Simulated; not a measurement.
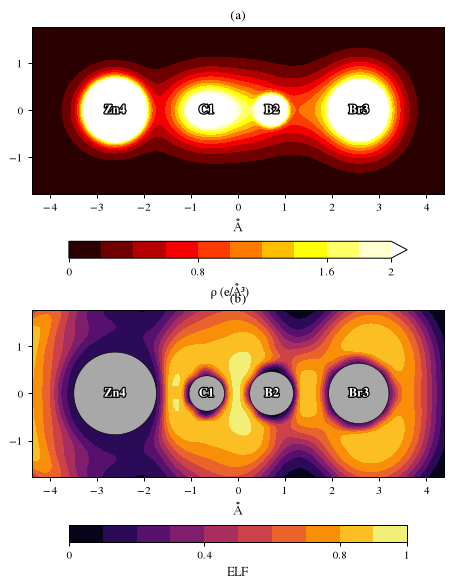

CBBrZn (triplet). (a) total electron density; (b) electron localisation function on a plane that holds the molecular axis. Grey discs cover the atomic cores in the ELF map.

Geometry: B3LYP-D3(BJ)/def2-SVP.

All numbers below come from an electronic-structure code, isolated molecule in a Gaussian basis; Kohn-Sham density functional theory, functional PBE0.

Input

```
crystal:
  periodic: [false, false, false]
  atoms:
    - {symbol: C, position_ang: [0.000000, 0.000000, -0.664536]}
    - {symbol: B, position_ang: [0.000000, 0.000000, 0.712306]}
    - {symbol: Br, position_ang: [0.000000, 0.000000, 2.565216]}
    - {symbol: Zn, position_ang: [0.000000, 0.000000, -2.612986]}
basis:
  gaussian:
    orbitals: def2-TZVPD
total_charge: 0
output: {forces: true, orbitals: {seedname: orbitals}}
hamiltonian:
  xc: {name: PBE0}
magnetization:
  spin_polarized: true
  initial_magnetization: 2
```

Command:

```sh
dft run input.yaml --threads 2 --pin off --max-ram 4350MiB --events-out events.jsonl --progress --plain --runs-dir runs
```

> What does the map show?

The section cuts through C, B, Br and Zn sites.
C–B (1.38 Å): ρ is about 1.8 e/Å³ halfway; the ELF peaks at about 0.90 between the atoms (localised, covalent bonding).
B–Br (1.85 Å): ρ is about 1.2 e/Å³ halfway; the ELF peaks at about 0.90 between the atoms, as expected for a polar covalent bond.
C–Zn (1.95 Å): ρ is about 0.72 e/Å³ halfway; the ELF peaks at about 0.90 in the valence shell of C, 0.6 Å from its nucleus, and is about 0.30 at the midpoint.
The ELF also peaks beside Br3, away from the bonds: non-bonding electrons, paired or unpaired.

Run time: the run behind this (4 atoms in its input) needed 13 s of wall time on 2 threads of Arm Neoverse V1. The host was shared with other jobs. The program was a development build.
